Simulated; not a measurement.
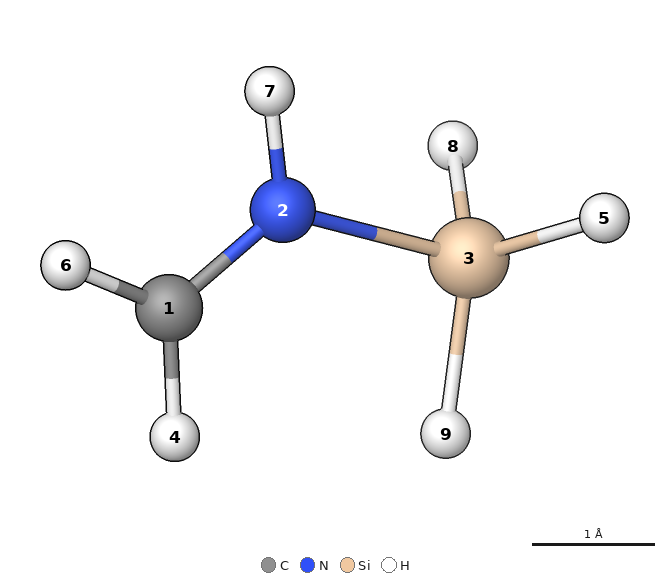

Orthographic view with a scale bar. State: charge +1, singlet. The geometry was computed by an optimisation with PBE-D4/def2-SVP. No frequency run is at hand to confirm it as a minimum.

Give an XYZ file in the frame of the picture: x to the right, y up, z towards the viewer, origin at the mean of the atomic positions.

```xyz
9
CH6NSi
C   -1.29  -0.37   0.68
N   -0.36   0.44   0.33
Si   1.18   0.04  -0.70
H   -1.25  -1.43   0.38
H    2.30   0.37   0.23
H   -2.15  -0.02   1.29
H   -0.46   1.42   0.65
H    1.05   0.97  -1.86
H    0.99  -1.41  -1.00
```

Time and hardware: the calculation behind this (9 atoms in its input) took 13 s (wall time) on 2 threads of Arm Neoverse V2. The host was shared with other jobs. The program was a development build.
